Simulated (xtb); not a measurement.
## Run report: C₃H₆P (charge +1), energy and gradient calculation

System: C₃H₆P, charge +1.
Method: GFN1-xTB (xtb 6.7.1).

The geometry comes from this level: GFN2-xTB.

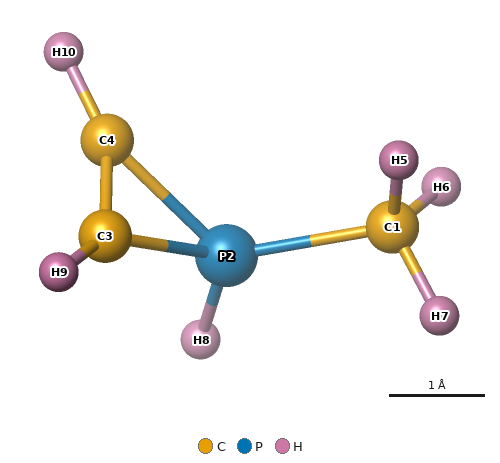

Fig. 1: The structure as given in the input (ball-and-stick view, seen at a tilt; atoms are numbered from 1 in the order of the input).

Results in brief:

- outcome: converged
- electrons treated: 22
- total energy: −11.637800 hartree
- dispersion energy: −0.003253 hartree
- basis functions: 34
- largest force: 0.559 eV/Å
- HOMO: −18.06 eV
- LUMO: −13.56 eV
- hardware: 1 thread of Intel Xeon @ 2.50GHz (Skylake/Cascade Lake), 160 GiB of memory available, shared host
- peak memory: 0.069 GiB

The input (input.xyz):
```
10

C     -1.223370     0.378260    -0.913730
P     -0.246240    -0.429680     0.384330
C      1.524000    -0.598940     0.247360
C      1.181560     0.361620     1.101370
H     -0.586610     1.075890    -1.462660
H     -2.059660     0.926090    -0.472300
H     -1.622280    -0.366440    -1.606620
H     -0.889450    -1.364070     1.168700
H      2.356730    -1.097350    -0.205650
H      1.565310     1.114620     1.759210
```

File .CHRG:
```
1
```

File .UHF:
```
0
```

Run as:
```bash
xtb input.xyz --gfn 1 --grad --json > xtb.out
```

Log:
```
* xtb version 6.7.1
   ID    Z sym.   atoms
    1    6 C      1, 3, 4
    2   15 P      2
    3    1 H      5-10

           -------------------------------------------------
          |                Calculation Setup                |
           -------------------------------------------------

          program call               : xtb input.xyz --gfn 1 --grad --json
          coordinate file            : input.xyz
          omp threads                :                     1

           -------------------------------------------------
          |                 G F N 1 - x T B                 |
           -------------------------------------------------

      * Hamiltonian:
        H0-scaling (s, p, d)           1.850000    2.250000    2.000000
        zeta-weighting                 0.000000
      * Dispersion:
        s8                             2.400000
        a1                             0.630000
        a2                             5.000000
        s9                             0.000000
      * Repulsion:
        kExp                           1.500000
        rExp                           1.000000
      * Coulomb:
        alpha                          2.000000
        third order                    atomic
        anisotropic                    false
      * Halogen bond correction:
        rad-scale                      1.300000
        damping                        0.440000

          ...................................................
          :                      SETUP                      :
          :.................................................:
          :  # basis functions                  34          :
          :  # atomic orbitals                  33          :
          :  # shells                           21          :
          :  # electrons                        22          :
          :  # halogen bonds                     0          :
          :  max. iterations                   250          :
          :  Hamiltonian                  GFN1-xTB          :
          :  restarted?                      false          :
          :  GBSA solvation                  false          :
          :  PC potential                    false          :
          :  electronic temp.          300.0000000     K    :
          :  accuracy                    1.0000000          :
          :  -> integral cutoff          0.2500000E+02      :
          :  -> integral neglect         0.1000000E-07      :
          :  -> SCF convergence          0.1000000E-05 Eh   :
          :  -> wf. convergence          0.2000000E-04 e    :
          :  Broyden damping             0.4000000          :
          :  net charge                          1          :
          :  unpaired electrons                  0          :
          ...................................................

 iter      E             dE          RMSdq      gap      omega  full diag
   1    -11.8065754 -0.118066E+02  0.732E+00    4.84       0.0  T
   2    -11.8141257 -0.755028E-02  0.453E+00    4.43       1.0  T
   3    -11.7025635  0.111562E+00  0.194E+00    4.85       1.0  T
   4    -11.8057316 -0.103168E+00  0.762E-01    4.31       1.0  T
   5    -11.8195161 -0.137844E-01  0.718E-02    4.48       1.0  T
   6    -11.8196137 -0.976420E-04  0.148E-02    4.50       2.1  T
   7    -11.8196138 -0.778071E-07  0.531E-03    4.50       6.0  T
   8    -11.8196139 -0.144138E-06  0.192E-03    4.50      16.5  T
   9    -11.8196140 -0.313424E-07  0.206E-04    4.50     153.4  T
  10    -11.8196140  0.675655E-10  0.980E-05    4.50     322.6  T
  11    -11.8196140 -0.173491E-09  0.164E-05    4.50    1927.6  T

   *** convergence criteria satisfied after 11 iterations ***

         #    Occupation            Energy/Eh            Energy/eV
      -------------------------------------------------------------
         1        2.0000           -1.0227877             -27.8315
       ...           ...                  ...                  ...
         5        2.0000           -0.7762898             -21.1239
         6        2.0000           -0.7522418             -20.4695
         7        2.0000           -0.7412779             -20.1712
         8        2.0000           -0.7307445             -19.8846
         9        2.0000           -0.7117341             -19.3673
        10        2.0000           -0.6782551             -18.4563
        11        2.0000           -0.6636228             -18.0581 (HOMO)
        12                         -0.4981548             -13.5555 (LUMO)
        13                         -0.4580460             -12.4641
        14                         -0.4333306             -11.7915
        15                         -0.3703940             -10.0789
        16                         -0.3331125              -9.0645
       ...                                ...                  ...
        33                          1.0610472              28.8726
      -------------------------------------------------------------
                  HL-Gap            0.1654681 Eh            4.5026 eV
             Fermi-level           -0.5808888 Eh          -15.8068 eV

 SCC (total)                   0 d,  0 h,  0 min,  0.010 sec
 SCC setup                      ...        0 min,  0.000 sec (  1.253%)
 Dispersion                     ...        0 min,  0.000 sec (  0.409%)
 classical contributions        ...        0 min,  0.000 sec (  0.182%)
 integral evaluation            ...        0 min,  0.002 sec ( 21.940%)
 iterations                     ...        0 min,  0.003 sec ( 31.846%)
 molecular gradient             ...        0 min,  0.004 sec ( 42.509%)
 printout                       ...        0 min,  0.000 sec (  1.736%)

         :::::::::::::::::::::::::::::::::::::::::::::::::::::
         ::                     SUMMARY                     ::
         :::::::::::::::::::::::::::::::::::::::::::::::::::::
         :: total energy             -11.637800371384 Eh    ::
         :: gradient norm              0.017621384959 Eh/a0 ::
         :: HOMO-LUMO gap              4.502615130960 eV    ::
         ::.................................................::
         :: SCC energy               -11.819613951934 Eh    ::
         :: -> electrostatic           0.114086529374 Eh    ::
         :: repulsion energy           0.185066831573 Eh    ::
         :: dispersion energy         -0.003253251023 Eh    ::
         :: halogen bond corr.         0.000000000000 Eh    ::
         :: add. restraining           0.000000000000 Eh    ::
         :: total charge               1.000000000000 e     ::
         :::::::::::::::::::::::::::::::::::::::::::::::::::::

           -------------------------------------------------
          |                Property Printout                |
           -------------------------------------------------

    * Orbital Energies and Occupations

         #    Occupation            Energy/Eh            Energy/eV
      -------------------------------------------------------------
         1        2.0000           -1.0227877             -27.8315
         2        2.0000           -0.8699019             -23.6712
         3        2.0000           -0.8371135             -22.7790
         4        2.0000           -0.8112504             -22.0752
         5        2.0000           -0.7762898             -21.1239
         6        2.0000           -0.7522418             -20.4695
         7        2.0000           -0.7412779             -20.1712
         8        2.0000           -0.7307445             -19.8846
         9        2.0000           -0.7117341             -19.3673
        10        2.0000           -0.6782551             -18.4563
        11        2.0000           -0.6636228             -18.0581 (HOMO)
        12                         -0.4981548             -13.5555 (LUMO)
        13                         -0.4580460             -12.4641
        14                         -0.4333306             -11.7915
        15                         -0.3703940             -10.0789
        16                         -0.3331125              -9.0645
        17                         -0.3111019              -8.4655
        18                         -0.2950748              -8.0294
        19                         -0.2789349              -7.5902
        20                         -0.2731653              -7.4332
        21                         -0.2667739              -7.2593
        22                         -0.2314762              -6.2988
       ...                                ...                  ...
        33                          1.0610472              28.8726
      -------------------------------------------------------------
                  HL-Gap            0.1654681 Eh            4.5026 eV
             Fermi-level           -0.5808888 Eh          -15.8068 eV

  Mulliken/CM5 charges         n(s)   n(p)   n(d)
     1C    -0.02561 -0.13589   1.014  3.011  0.000
     2P     0.11126 -0.10685   1.664  2.864  0.360
     3C     0.06243  0.04423   1.079  2.859  0.000
     4C     0.06274  0.04459   1.078  2.859  0.000
     5H     0.10984  0.16474   0.890  0.000  0.000
     6H     0.11504  0.16927   0.885  0.000  0.000
     7H     0.11504  0.16929   0.885  0.000  0.000
     8H     0.18878  0.27903   0.811  0.000  0.000
     9H     0.13026  0.18580   0.870  0.000  0.000
    10H     0.13023  0.18579   0.870  0.000  0.000

Wiberg/Mayer (AO) data.
largest (>0.10) Wiberg bond orders for each atom

 ---------------------------------------------------------------------------
     #   Z sym  total        # sym  WBO       # sym  WBO       # sym  WBO
 ---------------------------------------------------------------------------
     1   6 C    3.963 --     2 P    0.955     5 H    0.942     7 H    0.939
                             6 H    0.939
     2  15 P    4.047 --     3 C    1.069     4 C    1.068     1 C    0.955
                             8 H    0.805
     3   6 C    3.932 --     4 C    1.801     2 P    1.069     9 H    0.949
     4   6 C    3.932 --     3 C    1.801     2 P    1.068    10 H    0.949
     5   1 H    0.986 --     1 C    0.942
     6   1 H    0.986 --     1 C    0.939
     7   1 H    0.986 --     1 C    0.939
     8   1 H    0.961 --     2 P    0.805
     9   1 H    0.981 --     3 C    0.949
    10   1 H    0.981 --     4 C    0.949
 ---------------------------------------------------------------------------

Topologies differ in total number of bonds
Writing topology from bond orders to xtbtopo.mol

 dipole moment from electron density (au)
     X       Y       Z
  -0.1569  -0.3685   0.3523  total (Debye):    1.356

           -------------------------------------------------
          | TOTAL ENERGY              -11.637800371384 Eh   |
          | GRADIENT NORM               0.017621384959 Eh/α |
          | HOMO-LUMO GAP               4.502615130960 eV   |
           -------------------------------------------------

------------------------------------------------------------------------
------------------------------------------------------------------------
 total:
 *  cpu-time:     0 d,  0 h,  0 min,  0.022 sec
 * ratio c/w:     0.999 speedup
 SCF:
 *  cpu-time:     0 d,  0 h,  0 min,  0.010 sec
 * ratio c/w:     1.000 speedup
```

Standard error:
```
normal termination of xtb
```

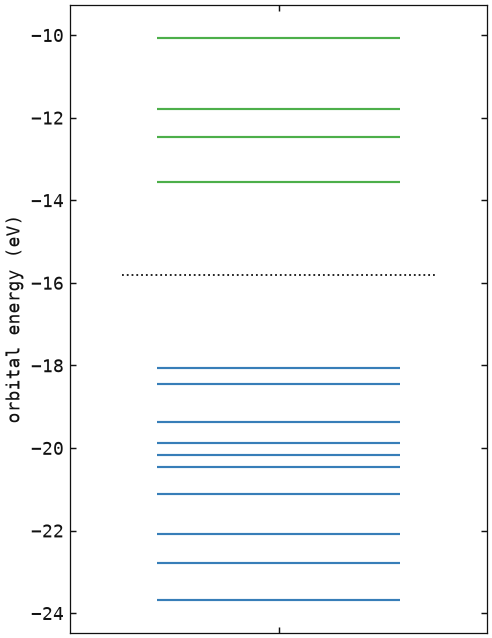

Fig. 2: Orbital energies near the frontier; the dotted line parts filled from empty levels, and levels within 0.02 eV of each other stand side by side. Highest filled −18.06 eV, lowest empty −13.56 eV, 4.50 eV apart.

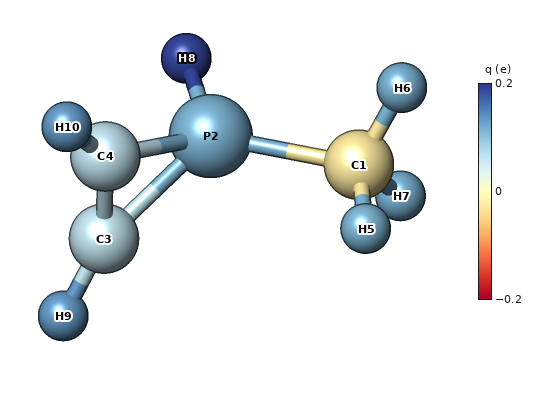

Fig. 3: Mulliken charges, as the colour of each atom (ball-and-stick view, seen at a tilt; atoms are numbered from 1 in the order of the input). By element: C −0.03 to +0.06, P +0.11 and H +0.11 to +0.19 e.
